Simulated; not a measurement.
**Pb3SnF16 (Pb on 75 % of the Sn sites, one arrangement): unfolded bands**

Aim: the bands of Pb3SnF16 (Pb on 75 % of the Sn sites, one arrangement) unfolded onto the small cell's zone, to see what the second element does to them. Spin–orbit coupling is left out of the bands unless a step names it.

Main program and level: unnamed code; DFT, PBE, plane-wave PAW, default files, scalar-relativistic.

The structure was built from a prototype and need not be the compound's stable phase.

## (1) The starting structure

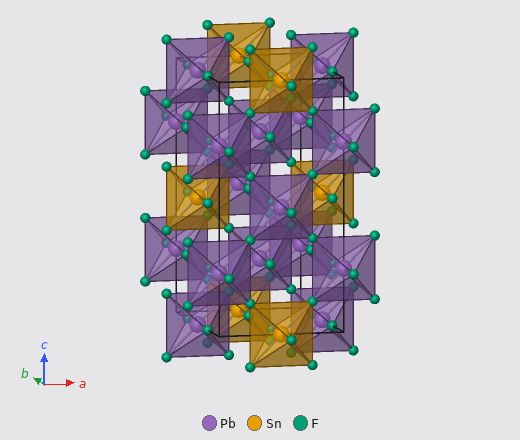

Start, viewed slightly off an axis; lead purple, tin orange, fluorine teal. This picture shows the conventional cell, with its axes. Some periodic images of atoms are drawn too.

## (2) Relaxing the atoms

Atoms near a foreign or missing neighbour move off the ideal sites, so they are relaxed first.

input.yaml reads:

```yaml
crystal:
  lattice:
    - [4.19775, 4.19775, 0.0]
    - [6.296625, -2.098875, 4.0025]
    - [6.296625, -2.098875, -4.0025]
  atoms:
    - { symbol: Pb, position: [0.0, 0.0, 0.0] }
    - { symbol: Pb, position: [0.25, 0.25, 0.25] }
    - { symbol: Pb, position: [0.5, 0.5, 0.5] }
    - { symbol: Sn, position: [0.75, 0.75, 0.75] }
    - { symbol: F, position: [0.125, 0.125, 0.125] }
    - { symbol: F, position: [0.375, 0.375, 0.375] }
    - { symbol: F, position: [0.625, 0.625, 0.625] }
    - { symbol: F, position: [0.875, 0.875, 0.875] }
    - { symbol: F, position: [0.375, 0.875, 0.875] }
    - { symbol: F, position: [0.625, 0.125, 0.125] }
    - { symbol: F, position: [0.875, 0.375, 0.375] }
    - { symbol: F, position: [0.125, 0.625, 0.625] }
    - { symbol: F, position: [0.0, 0.763, 0.237] }
    - { symbol: F, position: [0.25, 0.013, 0.487] }
    - { symbol: F, position: [0.5, 0.263, 0.737] }
    - { symbol: F, position: [0.75, 0.513, 0.987] }
    - { symbol: F, position: [0.0, 0.237, 0.763] }
    - { symbol: F, position: [0.25, 0.487, 0.013] }
    - { symbol: F, position: [0.5, 0.737, 0.263] }
    - { symbol: F, position: [0.75, 0.987, 0.513] }
kpoints:
  mp_grid: { grid: [4, 4, 4] }
scf:
  occupations: { method: fermi_dirac, width: 0.02 }
  n_extra_bands: 16
hamiltonian:
  xc: pbe
  pseudopotentials: { kind: paw }
output:
  forces: true
relax:
  f_tol: 0.04
  max_steps: 40
```

On the command line:

```
> dft run input.yaml --threads 4 --pin off --max-ram 12288MiB --backend cpu --events-out ev --progress --plain --runs-dir out
```

Numbers of over 12 decimals in the logs are rounded to 6 here.

Output:

```text
scf.n_extra_bands = 16 over 84 filled bands (N_el = 168.0): the run solves 100 bands
Engine: dft, x86_64-unknown-linux-gnu
Pseudopotentials: kind: paw
Pseudopotential: Pb, paw, valence charge 14, recommended cutoff 420 eV (normal), Pb.paw
Pseudopotential: Sn, paw, valence charge 14, recommended cutoff 420 eV (normal), Sn.paw
Pseudopotential: F, paw, valence charge 7, recommended cutoff 420 eV (normal), F.paw
Functional definition: PBE
  parameter kappa = 0.804
  parameter beta = 0.066725
  exchange = pbe_x(kappa = kappa, mu = beta*pi^2/3)
  correlation = pbe_c(beta = beta)
Crystal: 20 atoms, lattice volume = 282.114 Å³
Basis set: ecut = 420 eV, 5451 PW (Γ), exchange–correlation on 80×108×108 points (8 copies of the dense FFT grid, shifted against one another)
Bands: 100, of which v1, the nominal top of the filled ones, is band 84 counted from 1 (83 counted from 0)
Symmetry: 8 space group operations
Space group: Immm (ITA 71), of the structure as read, at distance tolerance 6.6e-5 Å
k-points: 18 of 64
Non-local potential: Pb, projectors of the file, l = 0: 2, l = 1: 2, l = 2: 2, l = 3: 2
Non-local potential: Sn, projectors of the file, l = 0: 2, l = 1: 2, l = 2: 2, l = 3: 2
Non-local potential: F, projectors of the file, l = 0: 2, l = 1: 2, l = 2: 1
PAW form: soft (Blöchl's): semilocal exchange-correlation on the pseudo side does not see the compensation charge
PAW one-centre angular grid: Pb, 590 points (default); XC on 64 Gauss nodes
PAW one-centre angular grid: Sn, 590 points (default); XC on 64 Gauss nodes
PAW one-centre angular grid: F, 110 points (default); XC on 64 Gauss nodes
Initial density: superposition of atomic densities (neutral atoms: chi_scale 0, normalization atom), corrected by the library's trained network
Initial wavefunctions: pseudopotential atomic-orbital guess
Functional: x = pbe(κ = 0.804, μ = 0.219515), c = pbe(β = 0.066725)
SCF iter   1: F=—  HF=-54670.736328 eV  |F-HF|=—  |Δ(HF+E_count)|=         —  Δρ=2.17e-3  dr2=5.43e-3  ethr=1.77e-3  ⟨swp⟩=6.7  Hψ=7653  notcnv=0  defer=8
preconditioner: auto → Resta (q_TF=auto, 2.502 Å⁻¹)  ε∞=3.5  [insulator: Δε(μ)=2.979 eV  Ē_g=18.148 eV  σ=0.020 eV  W_gap=1.00  n_scr=80 (ndim 8)  ℏωp=28.7 eV  f_vac=0.147  D(μ)=0.00/eV (n_scr^D=0)  ε∞_Penn≈3.5]
SCF iter   2: F=—  HF=-54670.740819 eV  |F-HF|=—  |Δ(HF+E_count)|=   4.49e-3  Δρ=1.13e-3  dr2=1.45e-3  ethr=3.23e-6  ⟨swp⟩=2.7  Hψ=3707  notcnv=0  defer=206
SCF iter   3: F=—  HF=-54670.741604 eV  |F-HF|=—  |Δ(HF+E_count)|=   7.86e-4  Δρ=4.39e-4  dr2=4.47e-4  ethr=8.63e-7  ⟨swp⟩=2.1  Hψ=2887  notcnv=0  defer=206
SCF iter   4: F=—  HF=-54670.741534 eV  |F-HF|=—  |Δ(HF+E_count)|=   7.10e-5  Δρ=1.35e-4  dr2=4.27e-5  ethr=2.66e-7  ⟨swp⟩=2.0  Hψ=3052  notcnv=0  defer=206
iter 5 did not close the SCF: its close was put off for the readings that it lacked (scf_convergence_deferred on its scf_iter line)
SCF iter   5: F=-54670.741534 eV  HF=-54670.741536 eV  |F-HF|=2.21e-6  |Δ(HF+E_count)|=   2.57e-6  Δρ=5.97e-5  dr2=1.01e-5  ethr=2.54e-8  ⟨swp⟩=2.0  Hψ=2845  notcnv=0  defer=206
SCF iter   6: F=-54670.741537 eV  HF=-54670.741538 eV  |F-HF|=6.55e-7  |Δ(HF+E_count)|=   1.47e-6  Δρ=3.25e-5  dr2=2.29e-6  ethr=6.01e-9  ⟨swp⟩=3.0  Hψ=6868  notcnv=0
SCF 1 converged in 6 iterations: F = -54670.741537 eV  dr2 = 2.29e-6
  greatest PAW one-centre occupation: 0.996 electrons in one spin orbital (limit 2), on the Sn atom at site 3 (counted from 0), in its partial waves of l = 2
relax step   1: F+E_penalty+E_count = -54670.74153691 eV  Δ(F+E_penalty+E_count) = +0.000e0 eV  max|allowed force component| = 2.377e0 eV/Å  Δτ_max = 0.0000 Å  (6 SCF iters, dr2 threshold 4.00e-5 eV, accepted)
Initial density: handed on by an earlier stage of this run
Initial wavefunctions: those handed on with the density
iter 1 solved again at ethr=2.03e-4 eV; its pass at ethr=3.10e-3 eV (dr2=3.41e-1 eV) is discarded
SCF iter   1: F=—  HF=-54671.628307 eV  |F-HF|=—  |Δ(HF+E_count)|=         —  Δρ=2.44e-2  dr2=3.41e-1  ethr=2.03e-4  ⟨swp⟩=2.0  Hψ=7526  notcnv=0  defer=191
preconditioner: auto → Resta (q_TF=auto, 2.502 Å⁻¹)  ε∞=3.6  [insulator: Δε(μ)=2.329 eV  Ē_g=17.891 eV  σ=0.020 eV  W_gap=1.00  n_scr=80 (ndim 8)  ℏωp=28.7 eV  f_vac=0.136  D(μ)=0.00/eV (n_scr^D=0)  ε∞_Penn≈3.6]
SCF iter   2: F=—  HF=-54671.585209 eV  |F-HF|=—  |Δ(HF+E_count)|=   4.31e-2  Δρ=1.12e-2  dr2=6.32e-2  ethr=2.03e-4  ⟨swp⟩=2.0  Hψ=2952  notcnv=0  defer=191
SCF iter   3: F=—  HF=-54671.590725 eV  |F-HF|=—  |Δ(HF+E_count)|=   5.52e-3  Δρ=3.86e-3  dr2=1.54e-2  ethr=3.76e-5  ⟨swp⟩=2.0  Hψ=3036  notcnv=0  defer=216
SCF iter   4: F=—  HF=-54671.589583 eV  |F-HF|=—  |Δ(HF+E_count)|=   1.14e-3  Δρ=9.07e-4  dr2=1.65e-3  ethr=9.18e-6  ⟨swp⟩=2.0  Hψ=3438  notcnv=0  defer=216
SCF iter   5: F=—  HF=-54671.589602 eV  |F-HF|=—  |Δ(HF+E_count)|=   1.95e-5  Δρ=5.15e-4  dr2=4.90e-4  ethr=9.84e-7  ⟨swp⟩=2.1  Hψ=3058  notcnv=0  defer=216
SCF iter   6: F=—  HF=-54671.589514 eV  |F-HF|=—  |Δ(HF+E_count)|=   8.80e-5  Δρ=1.17e-4  dr2=3.52e-5  ethr=5.95e-8  ⟨swp⟩=4.0  Hψ=7669  notcnv=0
SCF iter   7: F=-54671.589521 eV  HF=-54671.589530 eV  |F-HF|=9.08e-6  |Δ(HF+E_count)|=   1.61e-5  Δρ=8.82e-5  dr2=1.43e-5  ethr=2.09e-8  ⟨swp⟩=4.9  Hψ=5828  notcnv=0
SCF 2 converged in 7 iterations: F = -54671.589521 eV  dr2 = 1.43e-5
relax step   2: F+E_penalty+E_count = -54671.58952133 eV  Δ(F+E_penalty+E_count) = -8.480e-1 eV  max|allowed force component| = 3.895e-1 eV/Å  Δτ_max = 0.0995 Å  (7 SCF iters, dr2 threshold 1.00e-4 eV, accepted)
SCF iter   1: F=—  HF=-54671.618815 eV  |F-HF|=—  |Δ(HF+E_count)|=         —  Δρ=5.09e-3  dr2=1.11e-2  ethr=9.14e-5  ⟨swp⟩=3.3  Hψ=3865  notcnv=0  defer=216
preconditioner: auto → Resta (q_TF=auto, 2.502 Å⁻¹)  ε∞=3.6  [insulator: Δε(μ)=1.965 eV  Ē_g=17.815 eV  σ=0.020 eV  W_gap=1.00  n_scr=80 (ndim 8)  ℏωp=28.7 eV  f_vac=0.128  D(μ)=0.00/eV (n_scr^D=0)  ε∞_Penn≈3.6]
SCF iter   2: F=—  HF=-54671.618425 eV  |F-HF|=—  |Δ(HF+E_count)|=   3.90e-4  Δρ=2.40e-3  dr2=2.38e-3  ethr=6.59e-6  ⟨swp⟩=2.8  Hψ=3347  notcnv=0  defer=216
SCF iter   3: F=—  HF=-54671.618764 eV  |F-HF|=—  |Δ(HF+E_count)|=   3.39e-4  Δρ=6.55e-4  dr2=4.77e-4  ethr=1.42e-6  ⟨swp⟩=2.8  Hψ=2875  notcnv=0  defer=216
SCF iter   4: F=—  HF=-54671.618709 eV  |F-HF|=—  |Δ(HF+E_count)|=   5.54e-5  Δρ=1.55e-4  dr2=5.71e-5  ethr=2.84e-7  ⟨swp⟩=2.1  Hψ=2932  notcnv=0  defer=216
SCF iter   5: F=—  HF=-54671.618706 eV  |F-HF|=—  |Δ(HF+E_count)|=   2.78e-6  Δρ=9.25e-5  dr2=1.73e-5  ethr=3.40e-8  ⟨swp⟩=2.1  Hψ=2852  notcnv=0  defer=216
SCF iter   6: F=-54671.618704 eV  HF=-54671.618704 eV  |F-HF|=4.04e-7  |Δ(HF+E_count)|=   2.33e-6  Δρ=2.57e-5  dr2=1.47e-6  ethr=5.64e-9  ⟨swp⟩=5.0  Hψ=6341  notcnv=0
SCF 3 converged in 6 iterations: F = -54671.618704 eV  dr2 = 1.47e-6
relax step   3: F+E_penalty+E_count = -54671.61870396 eV  Δ(F+E_penalty+E_count) = -2.918e-2 eV  max|allowed force component| = 4.761e-2 eV/Å  Δτ_max = 0.0192 Å  (6 SCF iters, dr2 threshold 9.48e-6 eV, accepted)
SCF iter   1: F=—  HF=-54671.619761 eV  |F-HF|=—  |Δ(HF+E_count)|=         —  Δρ=1.41e-3  dr2=8.91e-4  ethr=7.74e-6  ⟨swp⟩=3.2  Hψ=3768  notcnv=0  defer=216
preconditioner: auto → Resta (q_TF=auto, 2.502 Å⁻¹)  ε∞=3.6  [insulator: Δε(μ)=1.928 eV  Ē_g=17.807 eV  σ=0.020 eV  W_gap=1.00  n_scr=80 (ndim 8)  ℏωp=28.7 eV  f_vac=0.127  D(μ)=0.00/eV (n_scr^D=0)  ε∞_Penn≈3.6]
SCF iter   2: F=—  HF=-54671.619718 eV  |F-HF|=—  |Δ(HF+E_count)|=   4.34e-5  Δρ=6.76e-4  dr2=1.93e-4  ethr=5.30e-7  ⟨swp⟩=2.0  Hψ=2993  notcnv=0  defer=216
SCF iter   3: F=—  HF=-54671.619759 eV  |F-HF|=—  |Δ(HF+E_count)|=   4.05e-5  Δρ=1.17e-4  dr2=1.90e-5  ethr=1.15e-7  ⟨swp⟩=2.1  Hψ=2894  notcnv=0  defer=216
SCF iter   4: F=—  HF=-54671.619637 eV  |F-HF|=—  |Δ(HF+E_count)|=   1.22e-4  Δρ=4.33e-5  dr2=3.89e-6  ethr=1.13e-8  ⟨swp⟩=2.0  Hψ=3016  notcnv=0  defer=216
SCF iter   5: F=—  HF=-54671.619637 eV  |F-HF|=—  |Δ(HF+E_count)|=   1.14e-7  Δρ=2.24e-5  dr2=1.03e-6  ethr=2.32e-9  ⟨swp⟩=2.0  Hψ=2896  notcnv=0  defer=216
SCF iter   6: F=-54671.619637 eV  HF=-54671.619637 eV  |F-HF|=4.36e-8  |Δ(HF+E_count)|=   1.40e-7  Δρ=5.41e-6  dr2=9.93e-8  ethr=5.95e-11  ⟨swp⟩=4.0  Hψ=8453  notcnv=0
SCF 4 converged in 6 iterations: F = -54671.619637 eV  dr2 = 9.93e-8
relax step   4: F+E_penalty+E_count = -54671.61963664 eV  Δ(F+E_penalty+E_count) = -9.327e-4 eV  max|allowed force component| = 1.096e-2 eV/Å  Δτ_max = 0.0088 Å  (6 SCF iters, accepted)
SCF converged after 6 iterations
Free energy (F): -54671.619637 eV
Harris-Foulkes:  -54671.619637 eV  (|F-HF|=4.36e-8)
Internal energy: -54671.619637 eV  (E = F + TS)
E sigma→0 (E₀):  -54671.619637 eV
Fermi energy:    3.256546 eV
--- Per-component energies (eV) ---
  E_band       = -1091.628946
  E_kinetic    = 4359.423680
  E_local      = -14391.328805  (includes V_loc(G=0)·N_el)
  E_nonlocal   = 2217.583873
  E_hartree    = 5662.509709
  E_xc         = -2293.834293
  E_vxc        = -2097.434310  (∫ρ·V_xc dr)
  E_paw        = -38618.632728  (= ΣΔE_a)
  E_vpaw       = -2504.929716  (= ΣTr[D̂ρ^β])
  E_aug_tail   = 0.033300  (compensation charges beyond the density's cutoff)
  E_ewald      = -11607.374372
  E_smearing   = -0.000000  (= −TS)
  E_closure    = 0.000000  (closes the sum)
  Σ components = -54671.619637   (vs F -54671.619637, Δ=0.00e0)
--- Forces (eV/Å), atoms counted from 1 ---
  atom   1  Pb    -0.00455422     0.00455422     0.00000000
  atom   2  Pb     0.00000000     0.00000000     0.00000000
  atom   3  Pb     0.00455422    -0.00455422     0.00000000
  atom   4  Sn    -0.00000000     0.00000000     0.00000000
  atom   5  F      0.00245139    -0.00825228     0.00000000
  atom   6  F     -0.00245139     0.00825228     0.00000000
  atom   7  F     -0.00160622     0.01055390     0.00000000
  atom   8  F      0.00160622    -0.01055390     0.00000000
  atom   9  F      0.01055390    -0.00160622     0.00000000
  atom  10  F      0.00825228    -0.00245139     0.00000000
  atom  11  F     -0.00825228     0.00245139     0.00000000
  atom  12  F     -0.01055390     0.00160622     0.00000000
  atom  13  F     -0.00108736     0.00108736     0.00703314
  atom  14  F     -0.00000000    -0.00000000     0.00118327
  atom  15  F      0.00108736    -0.00108736     0.00703314
  atom  16  F      0.00000000     0.00000000     0.01095813
  atom  17  F     -0.00108736     0.00108736    -0.00703314
  atom  18  F      0.00000000     0.00000000    -0.00118327
  atom  19  F      0.00108736    -0.00108736    -0.00703314
  atom  20  F      0.00000000    -0.00000000    -0.01095813
  max |Σ_I F_I| component: 1.00e-18 eV/Å
--- Relaxed structure (4 steps of the walk, 4 accepted, 0 SCFs on fresh bases) ---
  F+E_penalty+E_count = -54671.61963664 eV   max|allowed force component| = 1.096e-2 eV/Å
  atoms:
    - { symbol: Pb, position: [0.00473223, -0.00473223, -0.00473223] }
    - { symbol: Pb, position: [0.250000, 0.250000, 0.250000] }
    - { symbol: Pb, position: [0.495268, 0.504732, 0.504732] }
    - { symbol: Sn, position: [0.750000, 0.750000, 0.750000] }
    - { symbol: F, position: [0.126010, 0.122911, 0.122911] }
    - { symbol: F, position: [0.373990, 0.377089, 0.377089] }
    - { symbol: F, position: [0.629845, 0.629958, 0.629958] }
    - { symbol: F, position: [0.870155, 0.870042, 0.870042] }
    - { symbol: F, position: [0.389762, 0.870042, 0.870042] }
    - { symbol: F, position: [0.628169, 0.122911, 0.122911] }
    - { symbol: F, position: [0.871831, 0.377089, 0.377089] }
    - { symbol: F, position: [0.110238, 0.629958, 0.629958] }
    - { symbol: F, position: [0.00545145, 0.745950, 0.243147] }
    - { symbol: F, position: [0.250000, 0.000775363, 0.499225] }
    - { symbol: F, position: [0.494549, 0.256853, 0.754050] }
    - { symbol: F, position: [0.750000, 0.510454, 0.989546] }
    - { symbol: F, position: [0.00545145, 0.243147, 0.745950] }
    - { symbol: F, position: [0.250000, 0.499225, 0.000775363] }
    - { symbol: F, position: [0.494549, 0.754050, 0.256853] }
    - { symbol: F, position: [0.750000, 0.989546, 0.510454] }
```

Run time: 26 s. Hardware: 4 threads of Intel Xeon Platinum 8259CL at 2.50GHz (Skylake/Cascade Lake), shared host; peak memory 1.2 GiB.

The steps of the relaxation:

| step | energy less that of the first step (eV) | largest force component (eV/Å) |
| --- | --- | --- |
| 1 | 0.0000 | 2.3770 |
| 2 | -0.8480 | 0.3895 |
| 3 | -0.8772 | 0.0476 |
| 4 | -0.8781 | 0.0110 |

Forces are held to the 8 operations that the run works with; a distortion that breaks them can't arise in this run.

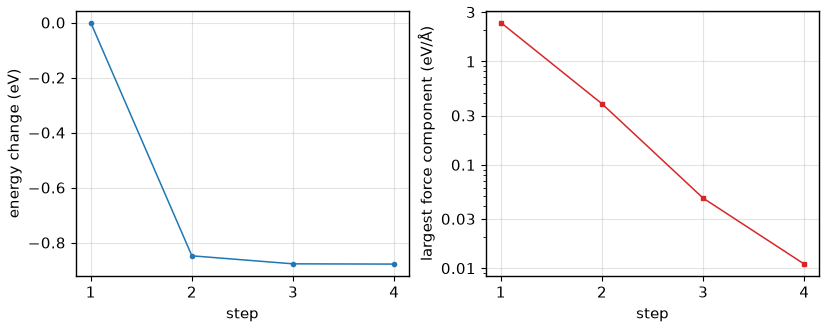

Energy and largest force along the relaxation.

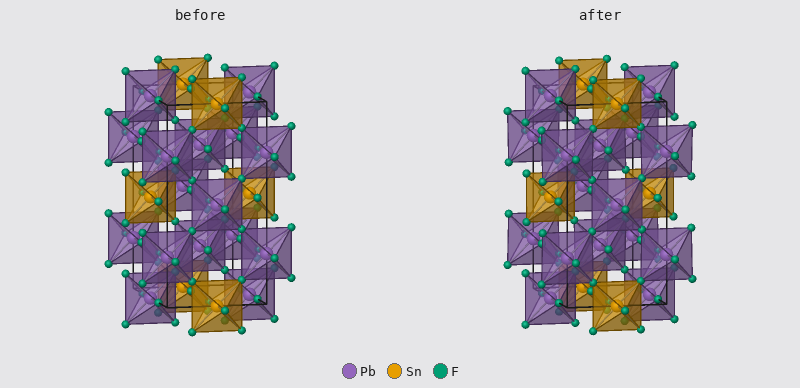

Before and after, at one scale.

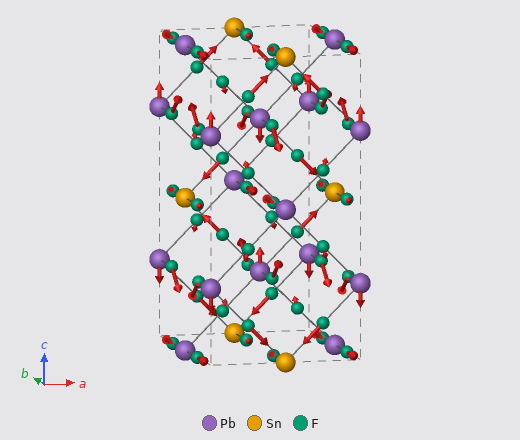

Displacements in the relaxation, exaggerated; the longest in the cell stands for 0.11 Å. Some periodic images of atoms are drawn too.

The atoms that moved most (Å):

| atom | dx | dy | dz | length |
| --- | --- | --- | --- | --- |
| F13 | -0.046 | 0.046 | -0.093 | 0.113 |
| F17 | -0.046 | 0.046 | 0.093 | 0.113 |
| F19 | 0.046 | -0.046 | 0.093 | 0.113 |
| F15 | 0.046 | -0.046 | -0.093 | 0.113 |
| F14 | 0.000 | 0.000 | -0.098 | 0.098 |
| F18 | 0.000 | 0.000 | 0.098 | 0.098 |
| F8 | -0.083 | 0.000 | 0.000 | 0.083 |
| F7 | 0.083 | 0.000 | 0.000 | 0.083 |

Final coordinates:

```cif
data_structure
_symmetry_space_group_name_H-M 'P 1'
_symmetry_Int_Tables_number 1
_cell_length_a 5.9365
_cell_length_b 7.7507
_cell_length_c 7.7507
_cell_angle_alpha 62.183
_cell_angle_beta 67.482
_cell_angle_gamma 67.482
_cell_volume 282.11
loop_
_atom_site_label
_atom_site_type_symbol
_atom_site_fract_x
_atom_site_fract_y
_atom_site_fract_z
_atom_site_occupancy
Pb1 Pb 0.00473 0.99527 0.99527 1
Pb2 Pb 0.25000 0.25000 0.25000 1
Pb3 Pb 0.49527 0.50473 0.50473 1
Sn4 Sn 0.75000 0.75000 0.75000 1
F5 F 0.12601 0.12291 0.12291 1
F6 F 0.37399 0.37709 0.37709 1
F7 F 0.62984 0.62996 0.62996 1
F8 F 0.87016 0.87004 0.87004 1
F9 F 0.38976 0.87004 0.87004 1
F10 F 0.62817 0.12291 0.12291 1
F11 F 0.87183 0.37709 0.37709 1
F12 F 0.11024 0.62996 0.62996 1
F13 F 0.00545 0.74595 0.24315 1
F14 F 0.25000 0.00078 0.49922 1
F15 F 0.49455 0.25685 0.75405 1
F16 F 0.75000 0.51045 0.98955 1
F17 F 0.00545 0.24315 0.74595 1
F18 F 0.25000 0.49922 0.00078 1
F19 F 0.49455 0.75405 0.25685 1
F20 F 0.75000 0.98955 0.51045 1
```

This step gave:

| Property | Result |
| --- | --- |
| free energy | -54671.6196 eV |
| Fermi energy | 3.257 eV |
| gap by band count | 1.926 eV |
| symmetry operations | 8 |

The relaxation ends 44 meV an atom lower, with a largest force component of 0.011 eV/Å.

[end of part 1 of 3]

[Logs are printed without paths, hosts, clocks, repeated set-up lines and the standing remarks that a program may print on its own settings, such as how far it seeks lower states.]

[Hosts, paths, dates, database ids (printed as entryN), source tags and the programs' standing remarks are cut or masked in the printed files.]

[Maps of the electrostatic potential energy from the program leave out the sawtooth potential of an applied field or a dipole correction, so their vacuum need not be flat; work functions include it.]
